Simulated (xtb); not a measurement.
**Frequency calculation, with input and output: C2H8NSi (part 1 of 2)**

- system: C2H8NSi, multiplicity 2
- method: GFN2-xTB (xtb 6.7.1 later snapshot)

The geometry was optimised with GFN2-xTB.

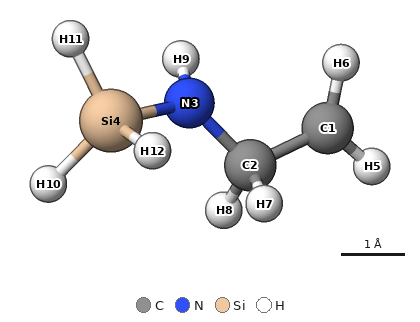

Figure 1. The input geometry (ball-and-stick view, seen at a tilt; atoms are numbered from 1 in the order of the input).

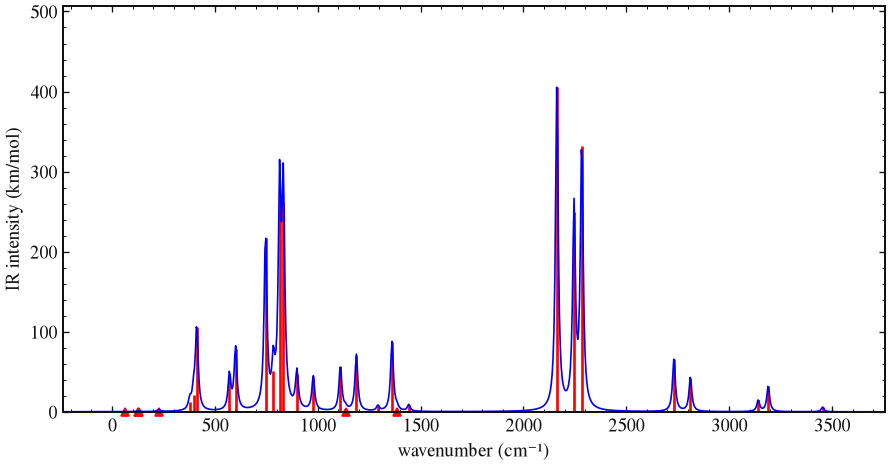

Figure 2. Harmonic infrared spectrum, unscaled: sticks (degenerate modes added up, dark ones marked on the axis) with a Lorentzian envelope of 16 cm⁻¹ full width, scaled to the tallest stick. 30 modes from 64 to 3454 cm⁻¹, none imaginary. The strongest line is at 2162 cm⁻¹ (405 km/mol).

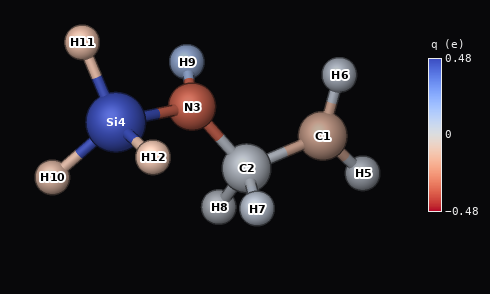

Figure 3. Mulliken charges, as the colour of each atom (ball-and-stick view, seen at a tilt; atoms are numbered from 1 in the order of the input). By element: C −0.13 to +0.03, N −0.33, Si +0.46 and H −0.11 to +0.14 e.

The input that produced these results follows, with the program's output.

### The input (start.xyz)
```
12

C     -1.516698     1.437639     0.256386
C     -0.870447     0.214032    -0.237106
N      0.355410    -0.090844     0.455835
Si     1.610083    -1.064244    -0.193006
H     -2.532217     1.655544    -0.007232
H     -0.971286     2.127983     0.867701
H     -0.618556     0.305053    -1.307965
H     -1.589272    -0.627047    -0.182768
H      0.245700    -0.029542     1.456168
H      1.237757    -2.470293    -0.428040
H      2.677121    -0.990224     0.800509
H      1.972394    -0.468056    -1.480482
```

### File xtb.inp
```
$hess
   step=0.01
$end
```

Launch command:
```bash
xtb start.xyz --hess -I xtb.inp --gfn2 --uhf 1 > start.out
```

### The program's output
```
* xtb version 6.7.1
   ID    Z sym.   atoms
    1    6 C      1, 2
    2    7 N      3
    3   14 Si     4
    4    1 H      5-12

           -------------------------------------------------
          |                Calculation Setup                |
           -------------------------------------------------

          program call               : xtb start.xyz --hess -I xtb.inp --gfn2 --uhf 1
          coordinate file            : start.xyz
          omp threads                :                     1

           -------------------------------------------------
          |                 G F N 2 - x T B                 |
           -------------------------------------------------

      * Hamiltonian:
        H0-scaling (s, p, d)           1.850000    2.230000    2.230000
        zeta-weighting                 0.500000
      * Dispersion:
        s8                             2.700000
        a1                             0.520000
        a2                             5.000000
        s9                             5.000000
      * Repulsion:
        kExp                           1.500000    1.000000
        rExp                           1.000000
      * Coulomb:
        alpha                          2.000000
        third order                    shell-resolved
        anisotropic                    true
        a3                             3.000000
        a5                             4.000000
        cn-shift                       1.200000
        cn-exp                         4.000000
        max-rad                        5.000000

          ...................................................
          :                      SETUP                      :
          :.................................................:
          :  # basis functions                  30          :
          :  # atomic orbitals                  29          :
          :  # shells                           17          :
          :  # electrons                        25          :
          :  max. iterations                   250          :
          :  Hamiltonian                  GFN2-xTB          :
          :  restarted?                      false          :
          :  GBSA solvation                  false          :
          :  PC potential                    false          :
          :  electronic temp.          300.0000000     K    :
          :  accuracy                    1.0000000          :
          :  -> integral cutoff          0.2500000E+02      :
          :  -> integral neglect         0.1000000E-07      :
          :  -> SCF convergence          0.1000000E-05 Eh   :
          :  -> wf. convergence          0.1000000E-03 e    :
          :  Broyden damping             0.4000000          :
          :  net charge                          0          :
          :  unpaired electrons                  1          :
          ...................................................

 iter      E             dE          RMSdq      gap      omega  full diag
   1    -13.0437521 -0.130438E+02  0.501E+00    4.04       0.0  T
   2    -13.1017890 -0.580369E-01  0.300E+00    3.36       1.0  T
   3    -13.1040023 -0.221327E-02  0.174E+00    3.86       1.0  T
   4    -13.1042679 -0.265582E-03  0.619E-01    3.68       1.0  T
   5    -13.1045202 -0.252328E-03  0.302E-01    3.85       1.0  T
   6    -13.1046117 -0.915237E-04  0.778E-02    3.79       1.0  T
   7    -13.1046164 -0.470400E-05  0.385E-02    3.79       1.0  T
   8    -13.1046198 -0.339207E-05  0.161E-02    3.79       1.8  T
   9    -13.1046205 -0.734997E-06  0.530E-03    3.79       5.4  T
  10    -13.1046206 -0.774209E-07  0.190E-03    3.79      15.2  T
  11    -13.1046206 -0.141144E-07  0.644E-04    3.79      44.8  T
  12    -13.1046206 -0.110304E-08  0.174E-04    3.79     165.7  T

   *** convergence criteria satisfied after 12 iterations ***

         #    Occupation            Energy/Eh            Energy/eV
      -------------------------------------------------------------
         1        2.0000           -0.7125339             -19.3890
       ...           ...                  ...                  ...
         7        2.0000           -0.4877513             -13.2724
         8        2.0000           -0.4565682             -12.4239
         9        2.0000           -0.4343978             -11.8206
        10        2.0000           -0.4205798             -11.4446
        11        2.0000           -0.4175127             -11.3611
        12        2.0000           -0.3672651              -9.9938
        13        1.0000           -0.3082024              -8.3866 (HOMO)
        14                         -0.1690291              -4.5995 (LUMO)
        15                         -0.1568798              -4.2689
        16                         -0.1479760              -4.0266
        17                         -0.0527247              -1.4347
        18                         -0.0328512              -0.8939
       ...                                ...                  ...
        29                          0.7133541              19.4114
      -------------------------------------------------------------
                  HL-Gap            0.1391733 Eh            3.7871 eV
             Fermi-level           -0.2881748 Eh           -7.8416 eV

 SCC (total)                   0 d,  0 h,  0 min,  0.005 sec
 SCC setup                      ...        0 min,  0.000 sec (  1.396%)
 Dispersion                     ...        0 min,  0.000 sec (  1.109%)
 classical contributions        ...        0 min,  0.000 sec (  0.182%)
 integral evaluation            ...        0 min,  0.001 sec ( 12.436%)
 iterations                     ...        0 min,  0.003 sec ( 57.969%)
 molecular gradient             ...        0 min,  0.001 sec ( 24.880%)
 printout                       ...        0 min,  0.000 sec (  1.739%)

         :::::::::::::::::::::::::::::::::::::::::::::::::::::
         ::                     SUMMARY                     ::
         :::::::::::::::::::::::::::::::::::::::::::::::::::::
         :: total energy             -12.940764463195 Eh    ::
         :: gradient norm              0.000074836036 Eh/a0 ::
         :: HOMO-LUMO gap              3.787098975097 eV    ::
         ::.................................................::
         :: SCC energy               -13.104618198342 Eh    ::
         :: -> isotropic ES            0.021503703581 Eh    ::
         :: -> anisotropic ES          0.006928912783 Eh    ::
         :: -> anisotropic XC          0.008605108594 Eh    ::
         :: -> dispersion             -0.006404086767 Eh    ::
         :: repulsion energy           0.163853735147 Eh    ::
         :: add. restraining           0.000000000000 Eh    ::
         :: total charge               0.000000000000 e     ::
         :::::::::::::::::::::::::::::::::::::::::::::::::::::

           -------------------------------------------------
          |                Numerical Hessian                |
           -------------------------------------------------
step length          :   0.01000
SCC accuracy         :   0.30000
Hessian scale factor :   1.00000
frozen atoms in %    :   0.00000    0
RMS gradient         :   0.00007
estimated CPU  time      0.00 min

writing file <hessian>, containing the non-mass-weighted Hessian matrix in atomic units (Eₕ/Bohr²).

 projected vibrational frequencies (cm⁻¹)
eigval :       -0.00    -0.00    -0.00     0.00     0.00     0.00
eigval :       63.96   124.96   130.65   227.06   378.15   396.49
eigval :      411.82   570.81   600.36   745.98   784.11   814.72
eigval :      832.84   898.61   978.15  1110.08  1135.33  1187.72
eigval :     1292.46  1360.80  1384.53  1442.54  2162.21  2245.74
eigval :     2283.42  2731.48  2811.60  3141.30  3189.83  3454.32
           -------------------------------------------------
          |                Property Printout                |
           -------------------------------------------------

    * Orbital Energies and Occupations

         #    Occupation            Energy/Eh            Energy/eV
      -------------------------------------------------------------
         1        2.0000           -0.7125340             -19.3890
         2        2.0000           -0.6282201             -17.0947
         3        2.0000           -0.5754007             -15.6574
         4        2.0000           -0.5610378             -15.2666
         5        2.0000           -0.5191294             -14.1262
         6        2.0000           -0.4893718             -13.3165
         7        2.0000           -0.4877516             -13.2724
         8        2.0000           -0.4565685             -12.4239
         9        2.0000           -0.4343982             -11.8206
        10        2.0000           -0.4205801             -11.4446
        11        2.0000           -0.4175130             -11.3611
        12        2.0000           -0.3672653              -9.9938
        13        1.0000           -0.3082028              -8.3866 (HOMO)
        14                         -0.1690301              -4.5995 (LUMO)
        15                         -0.1568805              -4.2689
        16                         -0.1479768              -4.0267
        17                         -0.0527248              -1.4347
        18                         -0.0328514              -0.8939
        19                          0.0876160               2.3842
        20                          0.1295388               3.5249
        21                          0.1482251               4.0334
        22                          0.1737657               4.7284
        23                          0.2336539               6.3580
        24                          0.2810826               7.6486
       ...                                ...                  ...
        29                          0.7133538              19.4113
      -------------------------------------------------------------
                  HL-Gap            0.1391727 Eh            3.7871 eV
             Fermi-level           -0.2881753 Eh           -7.8416 eV
```

Timing: the xtb run behind this (12 atoms in its input) took 0.28 s on one thread of Arm Neoverse V1. The host was shared with other jobs.
